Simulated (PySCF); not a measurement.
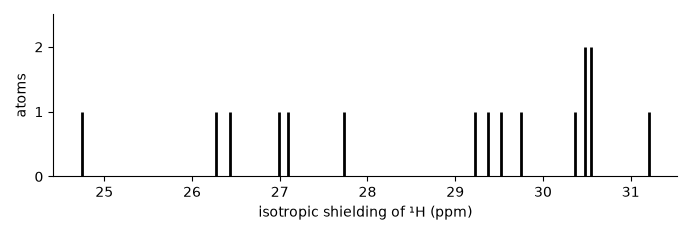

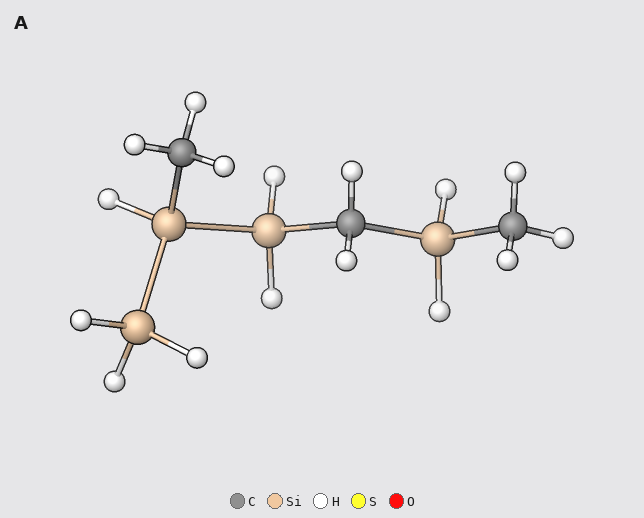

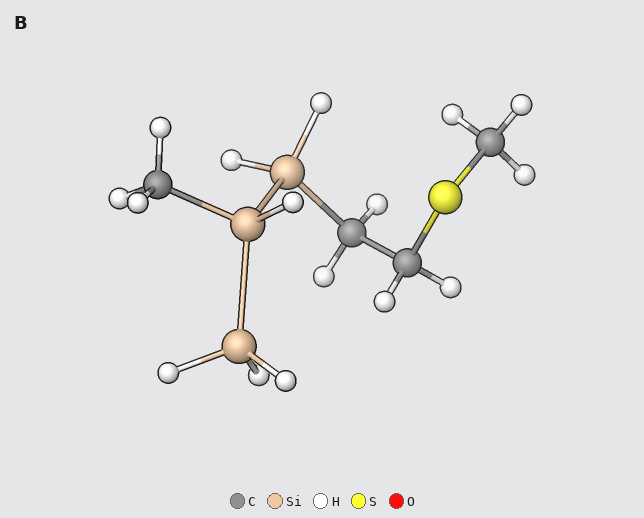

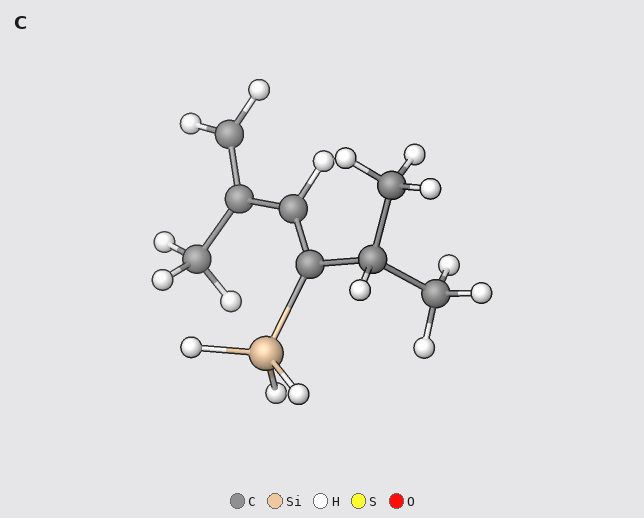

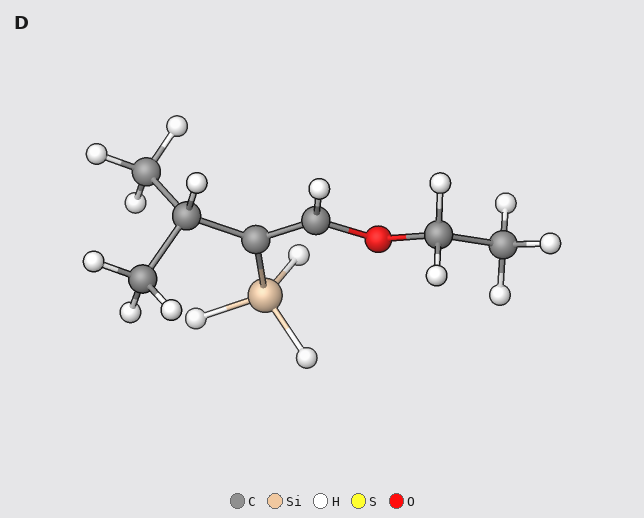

The sticks are computed shieldings of one of the molecules, for one fixed geometry (GFN2-xTB) with near-equal lines merged to their mean. Low shielding means a high chemical shift. Method: GIAO PBE0/pcSseg-1 NMR shielding, non-relativistic, gas phase (PySCF 2.14.0).

Which molecule gives this pattern?

Answer. C, `C=C(C)/C=C(\[SiH3])C(C)C`. Its 16 H atoms give lines at 24.74, 26.28, 26.44, 26.99, 27.09, 27.73, 29.23, 29.37, 29.52, 29.75, 30.37, 30.48 (2 atoms), 30.54 (2 atoms), 31.21 ppm.

The geometry is semi-empirical. Around Si such bond lengths and angles can be off by a tenth of an ångström or more and by several degrees, and values that hang on the shape move with them.

Run times: 4 timed runs behind this (PBE0/pcSseg-1 NMR shielding; inputs of 23 to 25 atoms) needed 87 s to 2.2 min of wall time each, on one thread of Arm Neoverse N1. The hosts were shared with other jobs.
